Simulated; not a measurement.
# Where Y sits on Al(111)

Y atoms on one face of an Al(111) slab of four planes, one for every nine atoms of the outermost plane. The atoms were relaxed with LDA. Deeper planes are drawn paler.

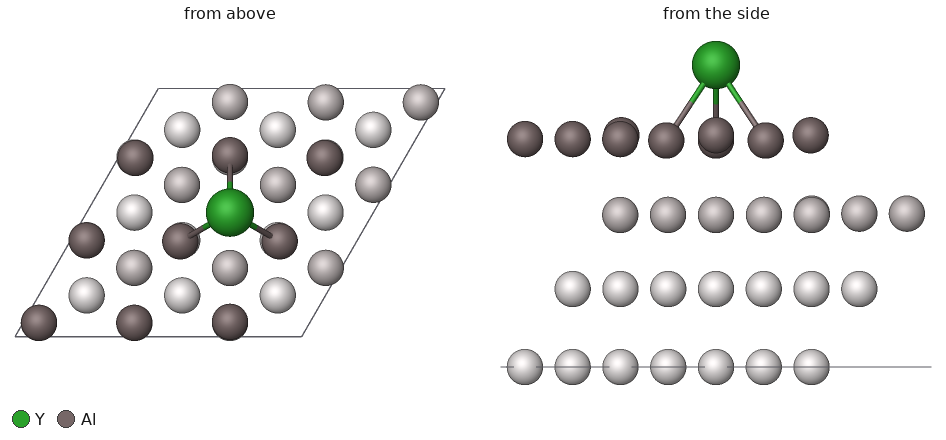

Each Y sits in a hollow between three atoms, 2.20 Å above the outermost plane of Al, with Y–Al distances of 2.84 Å. No atom of the second plane lies below it, which makes it the fcc hollow. Whether another site would be lower in energy isn't told by this run.

Cost of the run (relaxation of atoms, LDA, YAl36, 37 atoms, k-mesh 4×4×1, cutoff 420 eV): 2.8 min of wall time on 4 threads of Arm Neoverse V2, shared host.
